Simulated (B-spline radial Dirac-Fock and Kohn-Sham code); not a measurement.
Moscovium (Z = 115). Computed with a B-spline radial code: a Dirac–Hartree–Slater potential of the neutral atom, no hole, surface-current nucleus.

Predict the main features of the following plot. Internal conversion coefficients by shell for magnetic multipoles at a transition energy of 1050 keV (K and L shells).

The shells shown sum to 0.246 (M1), 0.454 (M2), 0.660 (M3), 0.994 (M4), 1.57 (M5). The largest bar is K for M1, K for M2, K for M3, K for M4, K for M5.

The result:

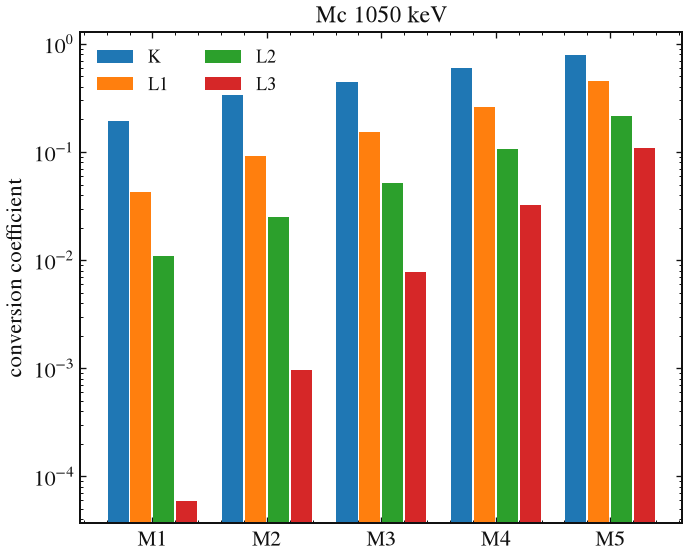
